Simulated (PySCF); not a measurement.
## Geometry relaxation of CClFSi

- system: CClFSi
- method: RKS PBE0-D4/def2-TZVP, density fitting (PySCF 2.14.0)

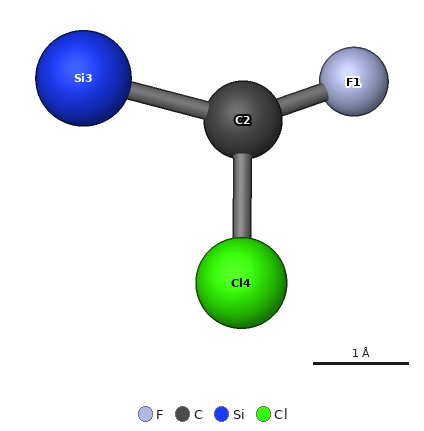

Figure 1. The structure as given in the input (ball-and-stick view, seen at a tilt; atoms are numbered from 1 in the order of the input).

### Input
```python
import json, numpy as np
from pyscf import gto, scf, dft, mp, cc
EV, BOHR = 27.211386245988, 0.529177210903
mol = gto.M(atom="""
F 0.693673 -0.148988 1.390161
C -0.014784 -0.053261 0.282476
Si -1.621523 -0.163156 -0.435377
Cl 0.953605 0.362424 -1.197849
""", basis="def2-tzvp", charge=0, spin=0, max_memory=4335, verbose=0)
def mean_field(mol, dm=None):
    mf = dft.RKS(mol, xc="pbe0").density_fit()
    mf.conv_tol = 1e-9; mf.grids.level = 4
    mf.kernel(dm0=dm)
    if not mf.converged: mf = mf.newton().run(mf.mo_coeff, mf.mo_occ)
    assert mf.converged
    return mf
def d4(mol):
    from pyscf.dispersion.dftd4 import DFTD4Dispersion
    real = gto.M(atom=[(mol.atom_pure_symbol(i), mol.atom_coord(i)) for i in range(4)], unit='B', charge=mol.charge, spin=None, basis='def2-svp', verbose=0)
    r = DFTD4Dispersion(real, xc="pbe0", atm=True).get_dispersion(grad=True); return r["energy"], r["gradient"]
def energy_and_gradient(mol, dm=None):
    mf = mean_field(mol, dm); e, g = d4(mol)
    return mf, (mf.e_tot + e) * EV, (mf.nuc_grad_method().kernel()[:4] + g) * EV / BOHR
out = {}
# rational-function steps on a BFGS-updated Hessian; the first Hessian (eV/A^2) comes from GFN2-xTB
H = np.load("h0.npy"); x = mol.atom_coords(unit="A").ravel(); dm = old = None; trust = 0.2; steps = []
for it in range(90):
    mol.set_geom_(x.reshape(-1, 3), unit="A"); mf, e, g = energy_and_gradient(mol, dm); g = g.ravel(); dm = mf.make_rdm1()
    print(f"relax step {it + 1}: E = {e:.6f} eV, largest force component {abs(g).max():.4f} eV/A", flush=True); steps.append([e, x.reshape(-1, 3).tolist(), (-g).reshape(-1, 3).tolist()])
    if abs(g).max() < 0.008: out['converged'] = True; break
    if old is not None:
        s, z = x - old[0], g - old[1]
        if s @ z > 1e-8: H = H + np.outer(z, z) / (s @ z) - np.outer(H @ s, H @ s) / (s @ H @ s)
        trust = max(0.03, trust / 2) if e > old[2] + 1e-4 else min(0.35, trust * 1.3)
    w, V = np.linalg.eigh(H); w = np.maximum(abs(w), 0.08); f = V.T @ g; M = np.diag(np.append(w, 0.0)); M[-1, :-1] = M[:-1, -1] = f
    dx = V @ (-f / (w - np.linalg.eigvalsh(M)[0])); big = np.linalg.norm(dx.reshape(-1, 3), axis=1).max(); dx *= min(1, trust / big)
    old = (x, g, e); x = x + dx
out.update(energy=e, forces=steps[-1][2], positions=steps[-1][1], steps=steps)
out['s2'] = mf.spin_square()[0]; out['nelec'] = mol.nelec
print(f"Total energy {out['energy']:.6f} eV, <S^2> {out['s2']:.4f}")
json.dump(out, open("out.json", "w"), default=float)
```

Run on 2 threads of Arm Neoverse V1, 23 GiB of memory available, shared host.

Launch command:
```bash
OMP_NUM_THREADS=2 python run.py
```

### What the program printed
```
relax step 1: E = -24142.070606 eV, largest force component 0.9446 eV/A
relax step 2: E = -24142.103142 eV, largest force component 0.2621 eV/A
relax step 3: E = -24142.104539 eV, largest force component 0.0724 eV/A
relax step 4: E = -24142.083516 eV, largest force component 0.4490 eV/A
relax step 5: E = -24142.105081 eV, largest force component 0.0477 eV/A
relax step 6: E = -24142.105123 eV, largest force component 0.0192 eV/A
relax step 7: E = -24142.105134 eV, largest force component 0.0017 eV/A
```

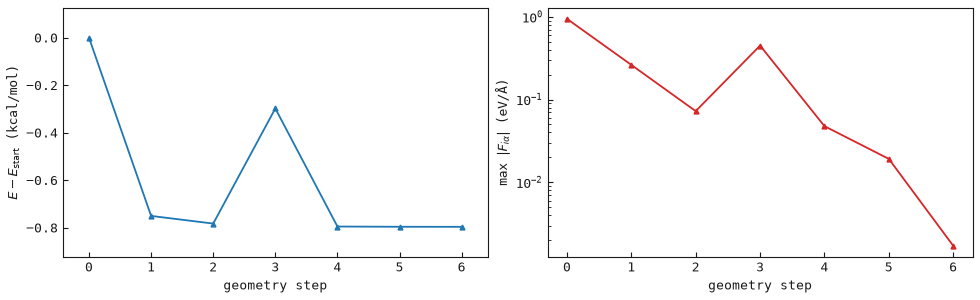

Figure 2. Progress of the relaxation, step by step (the first geometry is step 0 here and step 1 in the log).

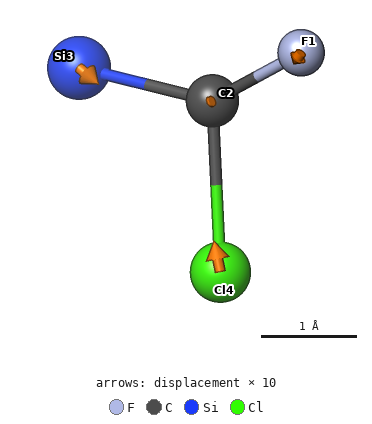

Figure 3. The starting structure with the displacements as orange arrows, magnified 10 times (ball-and-stick view, seen at a tilt). The two geometries are laid on each other by the best rigid fit. The atom that moves furthest after the best rigid fit is Cl4 (0.035 Å). By element the largest moves are Cl 0.035 Å, Si 0.031 Å, F 0.017 Å, C 0.008 Å. Among the contacts that change: C2–Cl4 1.817 → 1.780 Å, C2–Si3 1.763 → 1.728 Å, F1–C2 1.318 → 1.311 Å. After 6 geometry steps the energy has fallen by 0.80 kcal/mol. Largest force component: 0.94 eV/Å at the start, 0.0017 eV/Å at the end. (Atoms are counted from 1 in the order of the input.)

```
Total energy -24142.105134 eV, <S^2> 0.0000
```

### Trajectory as extended XYZ (Å, eV, eV/Å), 7 frames, from step=1 to step=7
```
4
Properties=species:S:1:pos:R:3:forces:R:3 step=1 energy=-24142.07061
F     0.6937   -0.1490    1.3902   -0.1965   0.0535  -0.4575
C    -0.0148   -0.0533    0.2825   -0.3711   0.0354  -0.4945
Si   -1.6215   -0.1632   -0.4354    0.9446   0.0752   0.3627
Cl    0.9536    0.3624   -1.1978   -0.3776  -0.1645   0.5895
4
Properties=species:S:1:pos:R:3:forces:R:3 step=2 energy=-24142.10314
F     0.6906   -0.1469    1.3678   -0.0227  -0.0123   0.0595
C    -0.0182   -0.0512    0.2684   -0.2441  -0.0183  -0.1254
Si   -1.6070   -0.1621   -0.4312    0.2621   0.0180   0.1252
Cl    0.9417    0.3543   -1.1650    0.0041   0.0123  -0.0590
4
Properties=species:S:1:pos:R:3:forces:R:3 step=3 energy=-24142.10454
F     0.6727   -0.1498    1.3757    0.0390  -0.0220   0.0019
C    -0.0190   -0.0593    0.2645   -0.0724   0.0445   0.0145
Si   -1.5992   -0.1576   -0.4330    0.0177  -0.0150  -0.0098
Cl    0.9455    0.3568   -1.1645    0.0150  -0.0081  -0.0068
4
Properties=species:S:1:pos:R:3:forces:R:3 step=4 energy=-24142.08352
F     0.6554   -0.1879    1.3829   -0.0270   0.2505  -0.1091
C    -0.0371    0.0006    0.2800    0.3769  -0.4490   0.1761
Si   -1.5809   -0.1758   -0.4534   -0.3222   0.1252  -0.1534
Cl    0.9472    0.3432   -1.1647   -0.0277   0.0738   0.0866
4
Properties=species:S:1:pos:R:3:forces:R:3 step=5 energy=-24142.10508
F     0.6672   -0.1485    1.3835   -0.0253   0.0009  -0.0028
C    -0.0301   -0.0553    0.2764    0.0477  -0.0043   0.0119
Si   -1.5898   -0.1664   -0.4584   -0.0103   0.0022  -0.0037
Cl    0.9412    0.3526   -1.1583   -0.0128   0.0008  -0.0053
4
Properties=species:S:1:pos:R:3:forces:R:3 step=6 energy=-24142.10512
F     0.6621   -0.1526    1.3845    0.0066   0.0009  -0.0035
C    -0.0302   -0.0575    0.2748   -0.0192  -0.0019   0.0001
Si   -1.5922   -0.1641   -0.4577    0.0072   0.0004   0.0018
Cl    0.9403    0.3524   -1.1585    0.0046   0.0002   0.0014
4
Properties=species:S:1:pos:R:3:forces:R:3 step=7 energy=-24142.10513
F     0.6596   -0.1550    1.3848   -0.0009  -0.0003  -0.0014
C    -0.0330   -0.0588    0.2755   -0.0012   0.0000   0.0005
Si   -1.5929   -0.1637   -0.4609    0.0017   0.0001   0.0003
Cl    0.9393    0.3523   -1.1572   -0.0004  -0.0002   0.0005
```

### Key numbers

```csv
quantity,value
outcome,converged
total energy,−24142.1051 eV
largest force (length of the vector) at the end,0.002 eV/Å
wall time,65 s (CPU time 2.1 min)
peak memory,1.3 GiB
```
